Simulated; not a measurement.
# States of Pb on Cu(110)

Pb on a (110) slab of Cu, 5 metal layers, one Pb atom per 2 × 2 cell, on a bridge between two metal atoms. A PBE calculation by the program (a plane-wave cutoff of 420 eV and 6 × 8 × 1 k-points). Curves are smoothed (Gaussian, σ = 0.15 eV).

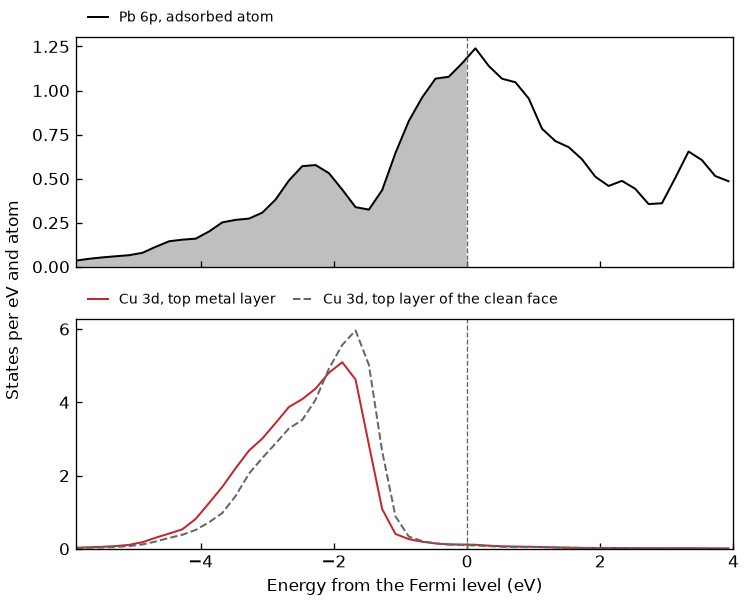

The filled Pb 6p states hold 2.4 electrons. Counted from −5.9 eV up, the filled Cu 3d states of the top metal layer are centred at −2.5 eV, against −2.3 eV without Pb. The work function is 4.04 eV, against 4.39 eV for the clean face.

Spin–orbit coupling is left out. It splits the 6p states of Pb by over 1 eV, so the real states there look different.

Run times and hardware (PBE, cutoff 420 eV), all on 1 × NVIDIA GB200 with 8 threads of Arm Neoverse V2, shared host:

| run | formula | atoms | k-mesh | wall time |
| --- | --- | --- | --- | --- |
| relaxation of atoms and DOS | Cu | 5 | 12×16×1 | 5 s |
| SCF, states at listed k-points and DOS | Cu20Pb | 21 | 6×8×1 | 9.1 s |
